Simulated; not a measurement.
# Ta₂CS₂ MXene monolayer from above and from the side

Ta₂CS₂ MXene monolayer; a = 3.258 Å in the plane. The picture shows the structure after relaxing the atoms with PBE with D3(BJ) dispersion.

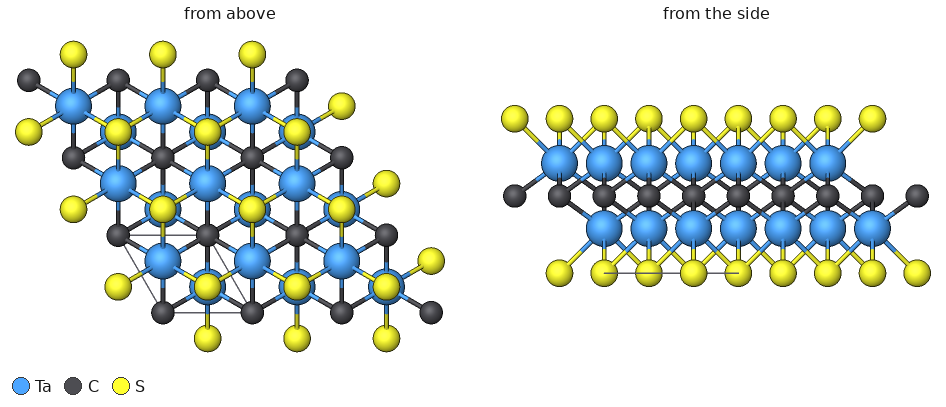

From bottom to top the planes hold S, Ta, C, Ta, S, and the layer measures 5.63 Å from the lowest to the highest nuclei. Around each Ta lie three C and three S, at the corners of a distorted octahedron, 2.22–2.49 Å away. Seen from above, the upper and lower neighbours of Ta show at different places, turned by about 60°, which tells the octahedron from a prism.

Cost of the run (relaxation of atoms, PBE-D3(BJ), Ta2CS2, 5 atoms, charge +0.05515, k-mesh 18×18×1, cutoff 420 eV): 32 s of wall time on 4 threads of Arm Neoverse V1, shared host.
